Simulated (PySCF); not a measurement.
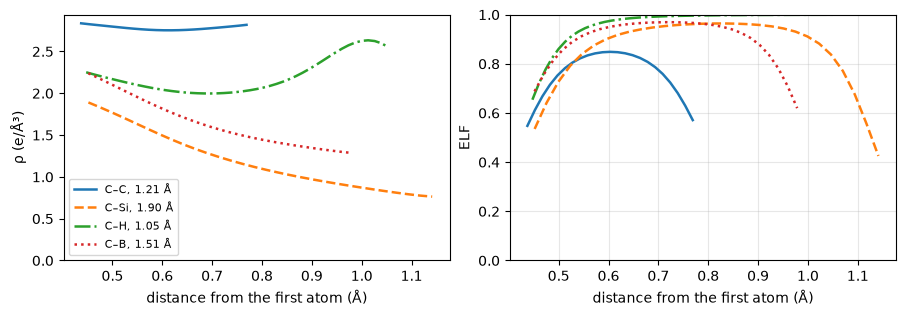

The picture shows: C6H11BSi (SMILES C#CB/C=C/CC[SiH3]). Electron density and electron localisation function along straight lines between neighbouring atoms. The curves leave out the atomic cores.

Geometry: GFN2-xTB.

These are results of PBE0/pcSseg-1, SCF density, gas phase, non-relativistic (PySCF 2.14.0), not measurements.

The calculation's input:

```
{"job": {"kind": "nmr", "xc": "PBE0", "basis": "pcSseg-1"}, "charge": 0, "multiplicity": 1}
C     -4.938378     0.788567    -1.420197
C     -4.042961     0.352862    -0.739635
B     -2.923765    -0.184429     0.111423
C     -1.484194    -0.202777    -0.439512
C     -0.428632    -0.626709     0.265653
C      0.984596    -0.643822    -0.210400
C      1.850424     0.306455     0.625712
Si     3.676345     0.290300     0.092774
H     -5.720805     1.168014    -2.012869
H     -3.158548    -0.583264     1.189541
H     -1.290715     0.138663    -1.452613
H     -0.568984    -0.966794     1.285517
H      1.031962    -0.356752    -1.263095
H      1.382026    -1.659334    -0.116928
H      1.442268     1.315996     0.541852
H      1.768242     0.027875     1.678676
H      4.218753    -1.054584     0.299647
H      4.420429     1.259432     0.898220
H      3.772133     0.639554    -1.326064
```

Command:

```sh
OMP_NUM_THREADS=1 python probes_run.py task.json out
```

Compare the contacts.

C–C (1.21 Å): the density is about 2.8 e/Å³ at the midpoint; the ELF peaks at about 0.85 between the atoms: a multiple bond.
C–Si (1.90 Å): the density is about 0.92 e/Å³ at the midpoint; the ELF peaks at about 0.95 between the atoms; a shared electron pair.
C–H (1.05 Å): ρ is about 2.1 e/Å³ halfway; the ELF climbs to about 1 towards the hydrogen, as it does in any bond to H (a covalent bond by its length).
C–B (1.51 Å): ρ at the midpoint is about 1.5 e/Å³; the ELF peaks at about 0.95 between the atoms, as expected for a covalent bond.

Time and hardware: the PBE0/pcSseg-1 NMR shielding run behind this (19 atoms in its input) took 66 s of wall time on one thread of Arm Neoverse N1, with a peak memory of 0.87 GiB. The host was shared with other jobs.
